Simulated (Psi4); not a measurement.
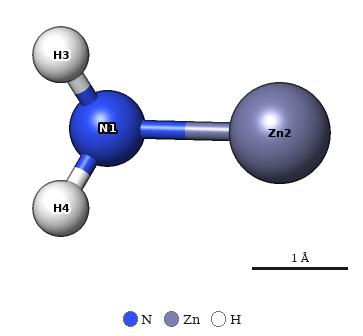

*The structure as given in the input (ball-and-stick view, seen on its broad side; atoms are numbered from 1 in the order of the input). Sticks mark near contacts.*

Polarizability calculation, with input and output: ZnNH2

- system: ZnNH2, multiplicity 2, SMILES [NH2][Zn]
- method: HF/cc-pVDZ, UHF (Psi4 1.11)

The geometry comes from this level: PBE0-D4/def2-TZVP.

## Input (calc.py)
```python
import psi4

psi4.set_memory(1600000000)
psi4.set_num_threads(1)
psi4.set_output_file('output.dat', False)

molecule = psi4.geometry("""
0 2
N     -0.287500     0.194300     0.090800
Zn     1.472700    -0.164600     0.686900
H     -0.844000    -0.656000     0.057600
H     -0.285700     0.565800    -0.855600
symmetry c1
""")

options = {'basis': 'cc-pVDZ', 'reference': 'uhf', 'puream': True, 'scf_type': 'pk', 'maxiter': 150}
psi4.set_options(options)

energy_value = psi4.properties("hf", properties=['dipole_polarizabilities'], molecule=molecule)
print(f'total energy {energy_value:.8f} hartree = {energy_value * 27.211386:.5f} eV')
```

Run on 1 thread of AMD EPYC (Zen 3), 64 GiB of memory available, shared host.

Launch command:
```bash
python calc.py
```

## The program's output
```
Psi4 1.11 release

   => Loading Basis Set <=

    Name: CC-PVDZ
    Role: ORBITAL
    Keyword: BASIS

         ---------------------------------------------------------
                                   SCF
                              UHF Reference
                        1 Threads,   1525 MiB Core
         ---------------------------------------------------------

  ==> Geometry <==

    Molecular point group: c1
    Full point group: C1

    Geometry (in Angstrom), charge = 0, multiplicity = 2:

       Center              X                  Y                   Z               Mass
    ------------   -----------------  -----------------  -----------------  -----------------
         N           -1.400525626414     0.293024902875    -0.464313783109    14.003074004430
         ZN           0.359674373586    -0.065875097125     0.131786216891    63.929142010000
         H           -1.957025626414    -0.557275097125    -0.497513783109     1.007825032230
         H           -1.398725626414     0.664524902875    -1.410713783109     1.007825032230

  Running in c1 symmetry.

  Rotational constants: A =      9.74822  B =      0.34501  C =      0.33857 [cm^-1]
  Rotational constants: A = 292244.14976  B =  10343.17019  C =  10150.02707 [MHz]
  Nuclear repulsion =   79.281913221889880

  Charge       = 0
  Multiplicity = 2
  Electrons    = 39
  Nalpha       = 20
  Nbeta        = 19

  ==> Algorithm <==

  SCF Algorithm Type is PK.
  DIIS enabled.
  MOM disabled.
  Fractional occupation disabled.
  Guess Type is SAD.
  Energy threshold   = 1.00e-06
  Density threshold  = 1.00e-06
  Integral threshold = 1.00e-12

  ==> Primary Basis <==

  Basis Set: CC-PVDZ
    Blend: CC-PVDZ
    Number of shells: 27
    Number of basis functions: 67
    Number of Cartesian functions: 74
    Spherical Harmonics?: true
    Max angular momentum: 3

  ==> Integral Setup <==

  Using in-core PK algorithm.
   Calculation information:
      Number of atoms:                   4
      Number of AO shells:              27
      Number of primitives:            206
      Number of atomic orbitals:        74
      Number of basis functions:        67

      Integral cutoff                 1.00e-12
      Number of threads:                 1

  Performing in-core PK
  Using 5191562 doubles for integral storage.
  We computed 71621 shell quartets total.
  Whereas there are 71631 unique shell quartets.

  ==> DiskJK: Disk-Based J/K Matrices <==

    J tasked:                  Yes
    K tasked:                  Yes
    wK tasked:                  No
    Memory [MiB]:             1144
    Schwarz Cutoff:          1E-12

  Minimum eigenvalue in the overlap matrix is 3.7736695010E-03.
  Reciprocal condition number of the overlap matrix is 7.7252726568E-04.
    Using symmetric orthogonalization.

  ==> Pre-Iterations <==

  SCF Guess: Superposition of Atomic Densities via on-the-fly atomic UHF (no occupation information).

   -------------------------
    Irrep   Nso     Nmo
   -------------------------
     A         67      67
   -------------------------
    Total      67      67
   -------------------------

  ==> Iterations <==

                        Total Energy        Delta E     RMS |[F,P]|

   @UHF iter SAD: -1829.04380268843147   -1.82904e+03   0.00000e+00
   @UHF iter   1: -1831.46754302375257   -2.42374e+00   5.03320e-02 ADIIS/DIIS
   @UHF iter   2: -1791.35529629298503    4.01122e+01   1.21653e-01 ADIIS
   @UHF iter   3: -1832.30223912428596   -4.09469e+01   4.21665e-02 ADIIS/DIIS
   @UHF iter   4: -1833.41092262017537   -1.10868e+00   4.25933e-03 ADIIS/DIIS
   @UHF iter   5: -1833.42823130667875   -1.73087e-02   4.89858e-04 ADIIS/DIIS
   @UHF iter   6: -1833.43007170898886   -1.84040e-03   2.27454e-04 ADIIS/DIIS
   @UHF iter   7: -1833.43075470873646   -6.83000e-04   1.40441e-04 ADIIS/DIIS
   @UHF iter   8: -1833.43108470299990   -3.29994e-04   9.84162e-05 DIIS
   @UHF iter   9: -1833.43127870156695   -1.93999e-04   6.67374e-05 DIIS
   @UHF iter  10: -1833.43136228430808   -8.35827e-05   2.75885e-05 DIIS
   @UHF iter  11: -1833.43137715829334   -1.48740e-05   1.18055e-05 DIIS
   @UHF iter  12: -1833.43137833629862   -1.17801e-06   4.60751e-06 DIIS
   @UHF iter  13: -1833.43137860441561   -2.68117e-07   1.61935e-06 DIIS
   @UHF iter  14: -1833.43137863088896   -2.64733e-08   5.72044e-07 DIIS
  Energy and wave function converged.

  ==> Post-Iterations <==

   @Spin Contamination Metric:   1.075834581E-02
   @S^2 Expected:                7.500000000E-01
   @S^2 Observed:                7.607583458E-01
   @S   Expected:                5.000000000E-01
   @S   Observed:                5.000000000E-01

    Orbital Energies [Eh]
    ---------------------

    Alpha Occupied:

       1A   -353.319347     2A    -44.376951     3A    -38.941394
       4A    -38.941050     5A    -38.938880     6A    -15.512455
       7A     -5.656392     8A     -3.860657     9A     -3.859745
      10A     -3.856924    11A     -1.081104    12A     -0.805760
      13A     -0.805665    14A     -0.802275    15A     -0.802089
      16A     -0.799346    17A     -0.589816    18A     -0.493992
      19A     -0.382920    20A     -0.287807

    Alpha Virtual:

      21A      0.050402    22A      0.061420    23A      0.110205
      24A      0.153761    25A      0.255190    26A      0.267439
      27A      0.296961    28A      0.313709    29A      0.420465
      30A      0.666211    31A      0.704149    32A      0.709378
      33A      0.737588    34A      0.873447    35A      0.935646
      36A      1.022122    37A      1.117122    38A      1.151962
      39A      1.173880    40A      1.386658    41A      1.428729
      42A      1.450842    43A      1.465401    44A      1.546514
      45A      1.610779    46A      1.807302    47A      1.914830
      48A      2.152599    49A      2.332411    50A      2.337074
      51A      2.598472    52A      2.605275    53A      2.805533
      54A      3.129346    55A      3.366861    56A      4.112921
      57A      4.117687    58A      4.192887    59A      4.198679
      60A      4.354177    61A      5.897900    62A      5.897913
      63A      5.904980    64A      5.905058    65A      5.926647
      66A      5.930177    67A      6.030721

    Beta Occupied:

       1A   -353.317755     2A    -44.376308     3A    -38.942214
       4A    -38.941930     5A    -38.937991     6A    -15.505050
       7A     -5.652583     8A     -3.859972     9A     -3.859279
      10A     -3.855841    11A     -1.060060    12A     -0.805254
      13A     -0.805221    14A     -0.802914    15A     -0.802841
      16A     -0.793946    17A     -0.585200    18A     -0.463281
      19A     -0.354729

    Beta Virtual:

      20A      0.021833    21A      0.077828    22A      0.088252
      23A      0.125978    24A      0.206599    25A      0.270911
      26A      0.281311    27A      0.314307    28A      0.324794
      29A      0.467208    30A      0.686315    31A      0.722622
      32A      0.728916    33A      0.761815    34A      0.883157
      35A      0.945008    36A      1.039062    37A      1.125557
      38A      1.157804    39A      1.203032    40A      1.403634
      41A      1.437936    42A      1.465218    43A      1.484062
      44A      1.554975    45A      1.622567    46A      1.815745
      47A      1.914733    48A      2.157559    49A      2.336529
      50A      2.347748    51A      2.609152    52A      2.618603
      53A      2.810172    54A      3.134120    55A      3.370682
      56A      4.116226    57A      4.120994    58A      4.196398
      59A      4.202428    60A      4.360132    61A      5.898935
      62A      5.898947    63A      5.906120    64A      5.906202
      65A      5.928661    66A      5.932258    67A      6.033148

    Final Occupation by Irrep:
              A
    DOCC [    19 ]
    SOCC [     1 ]
    NA   [    20 ]
    NB   [    19 ]

  @UHF Final Energy: -1833.43137863088896

   => Energetics <=

    Nuclear Repulsion Energy =             79.2819132218898801
    One-Electron Energy =               -2717.5896275041604895
    Two-Electron Energy =                 804.8763356513818508
    Total Energy =                      -1833.4313786308889576

  UHF NO Occupations:
  HONO-2 :   18  A 1.9996379
  HONO-1 :   19  A 1.9955493
  HONO-0 :   20  A 1.0000000
  LUNO+0 :   21  A 0.0044507
  LUNO+1 :   22  A 0.0003621
  LUNO+2 :   23  A 0.0002952
  LUNO+3 :   24  A 0.0001228

Computation Completed

Properties will be evaluated at   0.000000,   0.000000,   0.000000 [a0]

Properties computed using the HF density matrix

 Multipole Moments:

 ------------------------------------------------------------------------------------
     Multipole            Electronic (a.u.)      Nuclear  (a.u.)        Total (a.u.)
 ------------------------------------------------------------------------------------

 L = 1.  Multiply by 2.5417464519 to convert [e a0] to [Debye]
 Dipole X            :          4.8189903           -4.4771381            0.3418522
 Dipole Y            :         -0.6991142            0.3442537           -0.3548605
 Dipole Z            :          2.0110671           -2.2768130           -0.2657459
 Magnitude           :                                                    0.5598302

 ------------------------------------------------------------------------------------

         ---------------------------------------------------------
                       CPSCF Linear Response Solver
         ---------------------------------------------------------

   ==> Requested Responses <==

    Dipole polarizabilities

   ==> Coupled-Perturbed UHF Solver <==

    Maxiter             =         100
    Convergence         =   1.000E-06
    Number of equations =           6
   -----------------------------------------------------
     Iter   Residual RMS      Max RMS  Remain  Time [s]
   -----------------------------------------------------
    Guess      2.081e+00    2.168e+00       3         0
        1      1.159e+00    1.192e+00       3         0
        2      4.563e-01    4.627e-01       3         0
        3      2.635e-01    2.803e-01       3         0
        4      1.653e-01    2.028e-01       3         0
        5      8.168e-02    1.129e-01       3         1
        6      4.426e-02    6.605e-02       3         1
        7      2.000e-02    2.788e-02       3         1
        8      8.294e-03    1.215e-02       3         1
        9      4.068e-03    4.751e-03       3         1
       10      1.976e-03    2.125e-03       3         2
       11      6.350e-04    7.147e-04       3         2
       12      2.468e-04    3.037e-04       3         2
       13      7.712e-05    8.948e-05       3         2
       14      1.674e-05    1.764e-05       3         2
       15      7.659e-06    9.028e-06       3         2
       16      3.005e-06    3.420e-06       3         3
       17      8.126e-07    9.126e-07       0         3
   -----------------------------------------------------

    Solver has converged.

   ==> Response Properties <==

    => Dipole polarizabilities <=

              X          Y          Z
    ----- ---------- ---------- ----------
      X     46.24575    0.60038    1.09908
      Y      0.60038   44.04540   -1.92635
      Z      1.09908   -1.92635   43.85336

	total time  =         51 seconds =       0.85 minutes
```

## Key numbers

- outcome: converged
- total energy: −1833.431379 hartree
- basis functions: 67
- ⟨S²⟩: 0.761
- dipole moment: 1.42 D
- wall time: 52 s
- peak memory: 1.2 GiB
